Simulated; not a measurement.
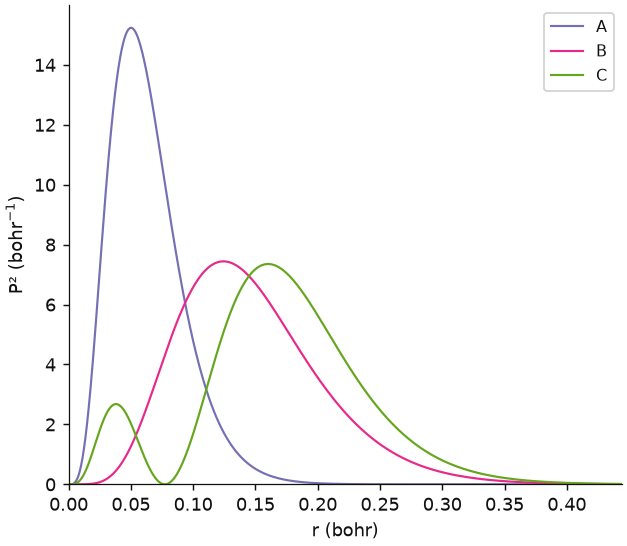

System: Po⁶¹⁺ (Z = 84, 23 electrons), configuration [Ar] 3d5 (high spin). The calculation used the in-house radial solver at this level: non-relativistic Kohn-Sham, TPSS, spin-polarised, spherical densities, point nucleus.

```
Z 84
configuration [Ar] 3d5 4s0 4p0
relativity non-relativistic
functional tpss,tpss
spin polarised
nucleus point
```

The plot shows the radial probability densities P² of 3p up, 3d up and 2p up.

**Which curve belongs to which orbital?**

A is 2p up; B is 3d up; C is 3p up. 2p up: outer maximum at 0.0501 bohr, ⟨r⟩ = 0.0635 bohr, 0 nodes, eigenvalue −17.72 keV; 3d up: outer maximum at 0.124 bohr, ⟨r⟩ = 0.147 bohr, 0 nodes, eigenvalue −6521 eV; 3p up: outer maximum at 0.160 bohr, ⟨r⟩ = 0.171 bohr, 1 node, eigenvalue −6868 eV.

Time and hardware: the run behind this took 0.09 s (wall time) on one thread (processor not recorded).
